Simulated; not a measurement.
# Run report: CH$_{4}$BrClZn, molecular dynamics (part 1 of 3)

System: CH$_{4}$BrClZn.
Method: RHF/def2-SVP.

It belongs to a series of runs on one base structure; here: dynamics from the highest image of the converged band.

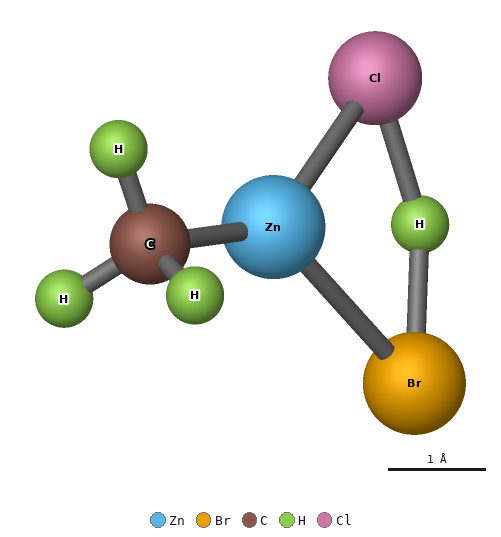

*The starting structure (ball-and-stick view, seen at a tilt). Sticks mark near contacts.*

Bond lengths as drawn: Br–H 1.67 Å, Br–Zn 2.62 Å, Cl–H 1.61 Å, Cl–Zn 2.38 Å, C–H 1.09 Å and C–Zn 1.99 Å.

Input:
```yaml
crystal:
  periodic: [false, false, false]
  atoms:
    - { symbol: Zn, position_ang: [-0.028271, 0.119726, -0.353991] }
    - { symbol: Br, position_ang: [0.901353, -1.146869, -2.453148] }
    - { symbol: C, position_ang: [-0.063701, -0.168224, 1.618224] }
    - { symbol: H, position_ang: [0.094038, 0.300198, -2.695965] }
    - { symbol: Cl, position_ang: [-0.693612, 1.578362, -2.116615] }
    - { symbol: H, position_ang: [-0.647363, -1.05808, 1.865073] }
    - { symbol: H, position_ang: [-0.50992, 0.686345, 2.130797] }
    - { symbol: H, position_ang: [0.947475, -0.311356, 2.005527] }
basis:
  gaussian: { orbitals: def2-SVP }
hamiltonian:
  xc: hf
md:
  timestep: 0.5
  n_steps: 200
  ensemble: nve
  temperature: 300.0
  initial_velocities: maxwell_boltzmann
  seed: 9188
```

Machine: 2 threads of Arm Neoverse V2, 24 GiB of memory available, shared host.

Launched with:
```bash
dft run input.yaml --threads 2 --pin off --max-ram 3072MiB --backend cpu --events-out ev --progress --plain --runs-dir out
```

What the program printed:
```
Engine: dft, aarch64-unknown-linux-gnu
Functional definition: HF
  exchange = exact_x
  correlation = 0
1197 factors; integrals over basis functions are off by at most 3.8e-4 eV
mean field evaluation 1: about -131952.0275 eV, gradient 2.6e1 eV
mean field evaluation 2: about -131952.2132 eV, gradient 2.6e1 eV
mean field evaluation 4: about -131954.0553 eV, gradient 3.0e0 eV
mean field evaluation 8: about -131954.0782 eV, gradient 1.2e-4 eV
mean field -131954.07820689 eV, -4849.2229324165 hartree, gradient 2.6e-5 eV, S^2 0.000000; 0 other end points of the search recorded, 0 dependent functions left out
the calculation of the forces begins
reference -131954.07820689 eV, -4849.2229324165 hartree; 46, 46 occupied and 69, 69 virtual orbitals, 1197 factors
md step     0: t =     0.00 fs  T =   300.0 K  F+E_penalty+E_count = -131954.07820689 eV  E_kin = 0.232668 eV  conserved = -131953.84553889 eV  (36 SCF iters)
these checks for a lower state are left out or cut short: starts, cluster_reference, orbital_swaps, neighbouring_geometries, increment
1197 factors; integrals over basis functions are off by at most 3.8e-4 eV
mean field evaluation 16: about -131954.0769 eV, gradient 1.3e-2 eV
mean field -131954.07691866 eV, -4849.2228850749 hartree, gradient 8.5e-6 eV, S^2 0.000000; 0 other end points of the search recorded, 0 dependent functions left out
the calculation of the forces begins
reference -131954.07691866 eV, -4849.2228850749 hartree; 46, 46 occupied and 69, 69 virtual orbitals, 1197 factors
md step     1: t =     0.50 fs  T =   298.4 K  F+E_penalty+E_count = -131954.07691866 eV  E_kin = 0.231389 eV  conserved = -131953.84553001 eV  (38 SCF iters)
[... from here on the SCF iterations and repeated set-up lines of each step are left out, up to the last step ...]
md step     2: t =     1.00 fs  T =   293.7 K  F+E_penalty+E_count = -131954.07325323 eV  E_kin = 0.227751 eV  conserved = -131953.84550257 eV  (39 SCF iters)
md step     3: t =     1.50 fs  T =   286.5 K  F+E_penalty+E_count = -131954.06765452 eV  E_kin = 0.222190 eV  conserved = -131953.84546495 eV  (39 SCF iters)
md step     4: t =     2.00 fs  T =   277.6 K  F+E_penalty+E_count = -131954.06073059 eV  E_kin = 0.215304 eV  conserved = -131953.84542683 eV  (38 SCF iters)
md step     5: t =     2.50 fs  T =   267.8 K  F+E_penalty+E_count = -131954.05310021 eV  E_kin = 0.207704 eV  conserved = -131953.84539619 eV  (38 SCF iters)
md step     6: t =     3.00 fs  T =   257.7 K  F+E_penalty+E_count = -131954.04526466 eV  E_kin = 0.199887 eV  conserved = -131953.84537745 eV  (39 SCF iters)
md step     7: t =     3.50 fs  T =   247.8 K  F+E_penalty+E_count = -131954.03753581 eV  E_kin = 0.192165 eV  conserved = -131953.84537071 eV  (39 SCF iters)
md step     8: t =     4.00 fs  T =   238.1 K  F+E_penalty+E_count = -131954.03003266 eV  E_kin = 0.184660 eV  conserved = -131953.84537233 eV  (39 SCF iters)
md step     9: t =     4.50 fs  T =   228.7 K  F+E_penalty+E_count = -131954.02273873 eV  E_kin = 0.177363 eV  conserved = -131953.84537583 eV  (39 SCF iters)
md step    10: t =     5.00 fs  T =   219.5 K  F+E_penalty+E_count = -131954.01560098 eV  E_kin = 0.170226 eV  conserved = -131953.84537479 eV  (39 SCF iters)
md step    11: t =     5.50 fs  T =   210.5 K  F+E_penalty+E_count = -131954.00863463 eV  E_kin = 0.163270 eV  conserved = -131953.84536434 eV  (38 SCF iters)
md step    12: t =     6.00 fs  T =   202.0 K  F+E_penalty+E_count = -131954.00199779 eV  E_kin = 0.156654 eV  conserved = -131953.84534355 eV  (38 SCF iters)
md step    13: t =     6.50 fs  T =   194.3 K  F+E_penalty+E_count = -131953.99600085 eV  E_kin = 0.150683 eV  conserved = -131953.84531809 eV  (39 SCF iters)
md step    14: t =     7.00 fs  T =   187.9 K  F+E_penalty+E_count = -131953.99102979 eV  E_kin = 0.145734 eV  conserved = -131953.84529627 eV  (39 SCF iters)
md step    15: t =     7.50 fs  T =   183.3 K  F+E_penalty+E_count = -131953.98741252 eV  E_kin = 0.142125 eV  conserved = -131953.84528751 eV  (39 SCF iters)
md step    16: t =     8.00 fs  T =   180.5 K  F+E_penalty+E_count = -131953.98527598 eV  E_kin = 0.139979 eV  conserved = -131953.84529710 eV  (39 SCF iters)
md step    17: t =     8.50 fs  T =   179.4 K  F+E_penalty+E_count = -131953.98446795 eV  E_kin = 0.139145 eV  conserved = -131953.84532315 eV  (38 SCF iters)
md step    18: t =     9.00 fs  T =   179.5 K  F+E_penalty+E_count = -131953.98458856 eV  E_kin = 0.139232 eV  conserved = -131953.84535661 eV  (36 SCF iters)
md step    19: t =     9.50 fs  T =   180.2 K  F+E_penalty+E_count = -131953.98512699 eV  E_kin = 0.139741 eV  conserved = -131953.84538581 eV  (39 SCF iters)
md step    20: t =    10.00 fs  T =   180.8 K  F+E_penalty+E_count = -131953.98564242 eV  E_kin = 0.140241 eV  conserved = -131953.84540132 eV  (39 SCF iters)
md step    21: t =    10.50 fs  T =   181.2 K  F+E_penalty+E_count = -131953.98591048 eV  E_kin = 0.140511 eV  conserved = -131953.84539938 eV  (39 SCF iters)
md step    22: t =    11.00 fs  T =   181.3 K  F+E_penalty+E_count = -131953.98597824 eV  E_kin = 0.140594 eV  conserved = -131953.84538430 eV  (39 SCF iters)
md step    23: t =    11.50 fs  T =   181.5 K  F+E_penalty+E_count = -131953.98610873 eV  E_kin = 0.140744 eV  conserved = -131953.84536427 eV  (39 SCF iters)
md step    24: t =    12.00 fs  T =   182.2 K  F+E_penalty+E_count = -131953.98665263 eV  E_kin = 0.141304 eV  conserved = -131953.84534887 eV  (39 SCF iters)
md step    25: t =    12.50 fs  T =   183.8 K  F+E_penalty+E_count = -131953.98789822 eV  E_kin = 0.142552 eV  conserved = -131953.84534616 eV  (39 SCF iters)
md step    26: t =    13.00 fs  T =   186.4 K  F+E_penalty+E_count = -131953.98995103 eV  E_kin = 0.144592 eV  conserved = -131953.84535910 eV  (39 SCF iters)
md step    27: t =    13.50 fs  T =   189.9 K  F+E_penalty+E_count = -131953.99268363 eV  E_kin = 0.147298 eV  conserved = -131953.84538579 eV  (39 SCF iters)
md step    28: t =    14.00 fs  T =   193.9 K  F+E_penalty+E_count = -131953.99576631 eV  E_kin = 0.150347 eV  conserved = -131953.84541916 eV  (39 SCF iters)
md step    29: t =    14.50 fs  T =   197.7 K  F+E_penalty+E_count = -131953.99877629 eV  E_kin = 0.153328 eV  conserved = -131953.84544850 eV  (39 SCF iters)
md step    30: t =    15.00 fs  T =   201.0 K  F+E_penalty+E_count = -131954.00136247 eV  E_kin = 0.155901 eV  conserved = -131953.84546165 eV  (38 SCF iters)
md step    31: t =    15.50 fs  T =   203.7 K  F+E_penalty+E_count = -131954.00342741 eV  E_kin = 0.157979 eV  conserved = -131953.84544887 eV  (39 SCF iters)
md step    32: t =    16.00 fs  T =   206.1 K  F+E_penalty+E_count = -131954.00526915 eV  E_kin = 0.159862 eV  conserved = -131953.84540675 eV  (38 SCF iters)
md step    33: t =    16.50 fs  T =   209.2 K  F+E_penalty+E_count = -131954.00761961 eV  E_kin = 0.162277 eV  conserved = -131953.84534269 eV  (38 SCF iters)
md step    34: t =    17.00 fs  T =   214.4 K  F+E_penalty+E_count = -131954.01152487 eV  E_kin = 0.166251 eV  conserved = -131953.84527362 eV  (38 SCF iters)
md step    35: t =    17.50 fs  T =   222.9 K  F+E_penalty+E_count = -131954.01807066 eV  E_kin = 0.172846 eV  conserved = -131953.84522452 eV  (38 SCF iters)
md step    36: t =    18.00 fs  T =   235.7 K  F+E_penalty+E_count = -131954.02800982 eV  E_kin = 0.182792 eV  conserved = -131953.84521770 eV  (38 SCF iters)
md step    37: t =    18.50 fs  T =   252.9 K  F+E_penalty+E_count = -131954.04142819 eV  E_kin = 0.196164 eV  conserved = -131953.84526452 eV  (36 SCF iters)
md step    38: t =    19.00 fs  T =   273.6 K  F+E_penalty+E_count = -131954.05758407 eV  E_kin = 0.212225 eV  conserved = -131953.84535929 eV  (37 SCF iters)
md step    39: t =    19.50 fs  T =   295.9 K  F+E_penalty+E_count = -131954.07500519 eV  E_kin = 0.229524 eV  conserved = -131953.84548081 eV  (38 SCF iters)
md step    40: t =    20.00 fs  T =   317.5 K  F+E_penalty+E_count = -131954.09181840 eV  E_kin = 0.246218 eV  conserved = -131953.84560029 eV  (37 SCF iters)
md step    41: t =    20.50 fs  T =   335.9 K  F+E_penalty+E_count = -131954.10619240 eV  E_kin = 0.260501 eV  conserved = -131953.84569166 eV  (38 SCF iters)
md step    42: t =    21.00 fs  T =   349.4 K  F+E_penalty+E_count = -131954.11673849 eV  E_kin = 0.270999 eV  conserved = -131953.84573924 eV  (37 SCF iters)
md step    43: t =    21.50 fs  T =   357.2 K  F+E_penalty+E_count = -131954.12275218 eV  E_kin = 0.277012 eV  conserved = -131953.84574043 eV  (37 SCF iters)
md step    44: t =    22.00 fs  T =   359.2 K  F+E_penalty+E_count = -131954.12425674 eV  E_kin = 0.278554 eV  conserved = -131953.84570272 eV  (38 SCF iters)
md step    45: t =    22.50 fs  T =   356.2 K  F+E_penalty+E_count = -131954.12188630 eV  E_kin = 0.276247 eV  conserved = -131953.84563914 eV  (38 SCF iters)
md step    46: t =    23.00 fs  T =   349.6 K  F+E_penalty+E_count = -131954.11668214 eV  E_kin = 0.271119 eV  conserved = -131953.84556320 eV  (38 SCF iters)
md step    47: t =    23.50 fs  T =   340.9 K  F+E_penalty+E_count = -131954.10987700 eV  E_kin = 0.264391 eV  conserved = -131953.84548640 eV  (37 SCF iters)
md step    48: t =    24.00 fs  T =   331.8 K  F+E_penalty+E_count = -131954.10271341 eV  E_kin = 0.257297 eV  conserved = -131953.84541653 eV  (38 SCF iters)
md step    49: t =    24.50 fs  T =   323.6 K  F+E_penalty+E_count = -131954.09631594 eV  E_kin = 0.250958 eV  conserved = -131953.84535836 eV  (38 SCF iters)
md step    50: t =    25.00 fs  T =   317.6 K  F+E_penalty+E_count = -131954.09161100 eV  E_kin = 0.246296 eV  conserved = -131953.84531519 eV  (38 SCF iters)
md step    51: t =    25.50 fs  T =   314.6 K  F+E_penalty+E_count = -131954.08927542 eV  E_kin = 0.243986 eV  conserved = -131953.84528978 eV  (37 SCF iters)
md step    52: t =    26.00 fs  T =   315.1 K  F+E_penalty+E_count = -131954.08969322 eV  E_kin = 0.244408 eV  conserved = -131953.84528571 eV  (38 SCF iters)
md step    53: t =    26.50 fs  T =   319.2 K  F+E_penalty+E_count = -131954.09290242 eV  E_kin = 0.247594 eV  conserved = -131953.84530813 eV  (38 SCF iters)
md step    54: t =    27.00 fs  T =   326.4 K  F+E_penalty+E_count = -131954.09852738 eV  E_kin = 0.253166 eV  conserved = -131953.84536125 eV  (38 SCF iters)
md step    55: t =    27.50 fs  T =   335.6 K  F+E_penalty+E_count = -131954.10572411 eV  E_kin = 0.260279 eV  conserved = -131953.84544511 eV  (37 SCF iters)
md step    56: t =    28.00 fs  T =   345.1 K  F+E_penalty+E_count = -131954.11319358 eV  E_kin = 0.267643 eV  conserved = -131953.84555057 eV  (38 SCF iters)
md step    57: t =    28.50 fs  T =   352.9 K  F+E_penalty+E_count = -131954.11933669 eV  E_kin = 0.273680 eV  conserved = -131953.84565637 eV  (36 SCF iters)
md step    58: t =    29.00 fs  T =   357.0 K  F+E_penalty+E_count = -131954.12259462 eV  E_kin = 0.276865 eV  conserved = -131953.84572929 eV  (37 SCF iters)
md step    59: t =    29.50 fs  T =   356.1 K  F+E_penalty+E_count = -131954.12194581 eV  E_kin = 0.276209 eV  conserved = -131953.84573705 eV  (37 SCF iters)
md step    60: t =    30.00 fs  T =   350.4 K  F+E_penalty+E_count = -131954.11739410 eV  E_kin = 0.271733 eV  conserved = -131953.84566145 eV  (36 SCF iters)
md step    61: t =    30.50 fs  T =   341.3 K  F+E_penalty+E_count = -131954.11021553 eV  E_kin = 0.264700 eV  conserved = -131953.84551538 eV  (36 SCF iters)
md step    62: t =    31.00 fs  T =   331.9 K  F+E_penalty+E_count = -131954.10273486 eV  E_kin = 0.257389 eV  conserved = -131953.84534620 eV  (37 SCF iters)
md step    63: t =    31.50 fs  T =   325.4 K  F+E_penalty+E_count = -131954.09759300 eV  E_kin = 0.252373 eV  conserved = -131953.84521953 eV  (36 SCF iters)
md step    64: t =    32.00 fs  T =   324.4 K  F+E_penalty+E_count = -131954.09674912 eV  E_kin = 0.251560 eV  conserved = -131953.84518944 eV  (36 SCF iters)
md step    65: t =    32.50 fs  T =   329.3 K  F+E_penalty+E_count = -131954.10066943 eV  E_kin = 0.255400 eV  conserved = -131953.84526969 eV  (38 SCF iters)
md step    66: t =    33.00 fs  T =   338.7 K  F+E_penalty+E_count = -131954.10811857 eV  E_kin = 0.262691 eV  conserved = -131953.84542718 eV  (37 SCF iters)
md step    67: t =    33.50 fs  T =   349.5 K  F+E_penalty+E_count = -131954.11666777 eV  E_kin = 0.271057 eV  conserved = -131953.84561110 eV  (37 SCF iters)
md step    68: t =    34.00 fs  T =   358.3 K  F+E_penalty+E_count = -131954.12358707 eV  E_kin = 0.277848 eV  conserved = -131953.84573860 eV  (38 SCF iters)
md step    69: t =    34.50 fs  T =   362.4 K  F+E_penalty+E_count = -131954.12684409 eV  E_kin = 0.281059 eV  conserved = -131953.84578509 eV  (38 SCF iters)
md step    70: t =    35.00 fs  T =   360.9 K  F+E_penalty+E_count = -131954.12563290 eV  E_kin = 0.279888 eV  conserved = -131953.84574533 eV  (37 SCF iters)
md step    71: t =    35.50 fs  T =   354.4 K  F+E_penalty+E_count = -131954.12053094 eV  E_kin = 0.274853 eV  conserved = -131953.84567771 eV  (37 SCF iters)
md step    72: t =    36.00 fs  T =   345.0 K  F+E_penalty+E_count = -131954.11307340 eV  E_kin = 0.267540 eV  conserved = -131953.84553342 eV  (38 SCF iters)
md step    73: t =    36.50 fs  T =   335.4 K  F+E_penalty+E_count = -131954.10553037 eV  E_kin = 0.260147 eV  conserved = -131953.84538336 eV  (38 SCF iters)
md step    74: t =    37.00 fs  T =   328.8 K  F+E_penalty+E_count = -131954.10025197 eV  E_kin = 0.254997 eV  conserved = -131953.84525490 eV  (38 SCF iters)
md step    75: t =    37.50 fs  T =   327.6 K  F+E_penalty+E_count = -131954.09926424 eV  E_kin = 0.254095 eV  conserved = -131953.84516937 eV  (38 SCF iters)
md step    76: t =    38.00 fs  T =   333.7 K  F+E_penalty+E_count = -131954.10391878 eV  E_kin = 0.258777 eV  conserved = -131953.84514138 eV  (37 SCF iters)
md step    77: t =    38.50 fs  T =   347.5 K  F+E_penalty+E_count = -131954.11465383 eV  E_kin = 0.269476 eV  conserved = -131953.84517775 eV  (36 SCF iters)
md step    78: t =    39.00 fs  T =   368.3 K  F+E_penalty+E_count = -131954.13088611 eV  E_kin = 0.285610 eV  conserved = -131953.84527600 eV  (37 SCF iters)
md step    79: t =    39.50 fs  T =   394.1 K  F+E_penalty+E_count = -131954.15105851 eV  E_kin = 0.305636 eV  conserved = -131953.84542293 eV  (36 SCF iters)
md step    80: t =    40.00 fs  T =   422.0 K  F+E_penalty+E_count = -131954.17286344 eV  E_kin = 0.327269 eV  conserved = -131953.84559408 eV  (36 SCF iters)
md step    81: t =    40.50 fs  T =   448.6 K  F+E_penalty+E_count = -131954.19364269 eV  E_kin = 0.347887 eV  conserved = -131953.84575556 eV  (35 SCF iters)
md step    82: t =    41.00 fs  T =   470.7 K  F+E_penalty+E_count = -131954.21093047 eV  E_kin = 0.365062 eV  conserved = -131953.84586889 eV  (35 SCF iters)
md step    83: t =    41.50 fs  T =   486.3 K  F+E_penalty+E_count = -131954.22305804 eV  E_kin = 0.377158 eV  conserved = -131953.84589963 eV  (35 SCF iters)
md step    84: t =    42.00 fs  T =   494.9 K  F+E_penalty+E_count = -131954.22967758 eV  E_kin = 0.383847 eV  conserved = -131953.84583026 eV  (36 SCF iters)
md step    85: t =    42.50 fs  T =   498.1 K  F+E_penalty+E_count = -131954.23200557 eV  E_kin = 0.386332 eV  conserved = -131953.84567376 eV  (35 SCF iters)
md step    86: t =    43.00 fs  T =   499.1 K  F+E_penalty+E_count = -131954.23258812 eV  E_kin = 0.387109 eV  conserved = -131953.84547893 eV  (36 SCF iters)
md step    87: t =    43.50 fs  T =   501.8 K  F+E_penalty+E_count = -131954.23452382 eV  E_kin = 0.389205 eV  conserved = -131953.84531853 eV  (35 SCF iters)
md step    88: t =    44.00 fs  T =   509.4 K  F+E_penalty+E_count = -131954.24034291 eV  E_kin = 0.395084 eV  conserved = -131953.84525853 eV  (35 SCF iters)
md step    89: t =    44.50 fs  T =   523.1 K  F+E_penalty+E_count = -131954.25100480 eV  E_kin = 0.405680 eV  conserved = -131953.84532463 eV  (35 SCF iters)
md step    90: t =    45.00 fs  T =   541.6 K  F+E_penalty+E_count = -131954.26551065 eV  E_kin = 0.420023 eV  conserved = -131953.84548771 eV  (36 SCF iters)
md step    91: t =    45.50 fs  T =   561.7 K  F+E_penalty+E_count = -131954.28134026 eV  E_kin = 0.435660 eV  conserved = -131953.84567995 eV  (36 SCF iters)
md step    92: t =    46.00 fs  T =   579.8 K  F+E_penalty+E_count = -131954.29547919 eV  E_kin = 0.449650 eV  conserved = -131953.84582946 eV  (36 SCF iters)
md step    93: t =    46.50 fs  T =   592.6 K  F+E_penalty+E_count = -131954.30552504 eV  E_kin = 0.459635 eV  conserved = -131953.84589046 eV  (36 SCF iters)
md step    94: t =    47.00 fs  T =   599.0 K  F+E_penalty+E_count = -131954.31041343 eV  E_kin = 0.464558 eV  conserved = -131953.84585493 eV  (36 SCF iters)
md step    95: t =    47.50 fs  T =   599.3 K  F+E_penalty+E_count = -131954.31057660 eV  E_kin = 0.464831 eV  conserved = -131953.84574537 eV  (36 SCF iters)
md step    96: t =    48.00 fs  T =   595.7 K  F+E_penalty+E_count = -131954.30762439 eV  E_kin = 0.462025 eV  conserved = -131953.84559914 eV  (36 SCF iters)
md step    97: t =    48.50 fs  T =   591.0 K  F+E_penalty+E_count = -131954.30377794 eV  E_kin = 0.458321 eV  conserved = -131953.84545709 eV  (36 SCF iters)
md step    98: t =    49.00 fs  T =   587.9 K  F+E_penalty+E_count = -131954.30126484 eV  E_kin = 0.455921 eV  conserved = -131953.84534360 eV  (36 SCF iters)
md step    99: t =    49.50 fs  T =   588.7 K  F+E_penalty+E_count = -131954.30186262 eV  E_kin = 0.456587 eV  conserved = -131953.84527571 eV  (36 SCF iters)
md step   100: t =    50.00 fs  T =   594.9 K  F+E_penalty+E_count = -131954.30661433 eV  E_kin = 0.461350 eV  conserved = -131953.84526406 eV  (36 SCF iters)
md step   101: t =    50.50 fs  T =   606.5 K  F+E_penalty+E_count = -131954.31570510 eV  E_kin = 0.470400 eV  conserved = -131953.84530541 eV  (37 SCF iters)
md step   102: t =    51.00 fs  T =   622.9 K  F+E_penalty+E_count = -131954.32848159 eV  E_kin = 0.483087 eV  conserved = -131953.84539421 eV  (36 SCF iters)
md step   103: t =    51.50 fs  T =   642.1 K  F+E_penalty+E_count = -131954.34354020 eV  E_kin = 0.498019 eV  conserved = -131953.84552075 eV  (37 SCF iters)
md step   104: t =    52.00 fs  T =   661.7 K  F+E_penalty+E_count = -131954.35889041 eV  E_kin = 0.513221 eV  conserved = -131953.84566943 eV  (36 SCF iters)
md step   105: t =    52.50 fs  T =   678.7 K  F+E_penalty+E_count = -131954.37222127 eV  E_kin = 0.526406 eV  conserved = -131953.84581480 eV  (36 SCF iters)
md step   106: t =    53.00 fs  T =   690.3 K  F+E_penalty+E_count = -131954.38131276 eV  E_kin = 0.535390 eV  conserved = -131953.84592248 eV  (36 SCF iters)
```

Timing: the run behind this (8 atoms in its input) needed 5.6 min of wall time on 2 threads of Arm Neoverse V2. The machine was shared with other jobs. The program was a development build.
